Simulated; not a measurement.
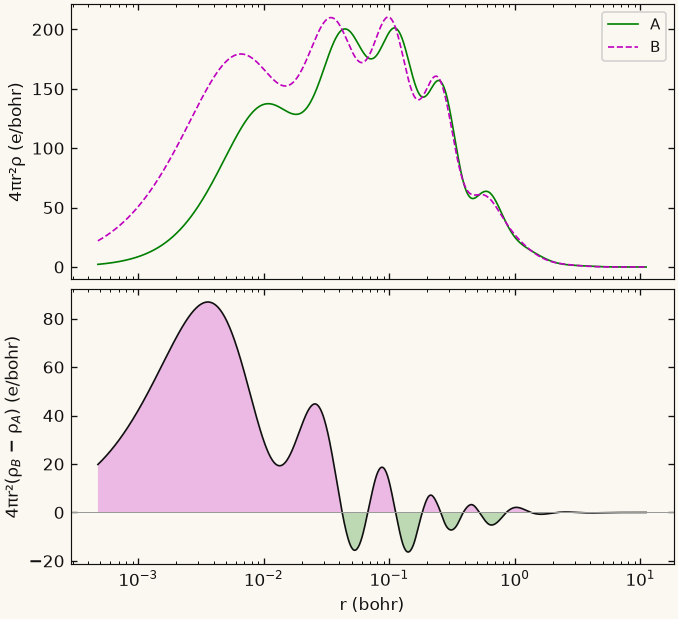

Db⁺ (Z = 105, 104 electrons) in [Rn] 5f14 6d2 7s2 (open shells shared over both j by 2j + 1) was computed with two values of the speed of light (atomic units): c = 137.036; c = 1370.36. Level of theory: Dirac Kohn-Sham, PBE, spin-unpolarised, spherical densities, point nucleus. Computed with the in-house radial solver.

The plot shows both radial densities and the radial density of run B less that of run A; on the logarithmic r axis, areas aren't charges.

**Assign A and B and describe the change of the density.**

A is c = 1370.36; B is c = 137.036. B holds 3.4 electrons more than A where the difference is positive (most at r = 0.0036 bohr) and 3.4 electrons fewer where it is negative (most at r = 0.14 bohr), with no net change.

Of two timed runs behind this, the shorter needed 0.21 s of wall time and the longer 0.23 s, on one thread (processor not recorded).
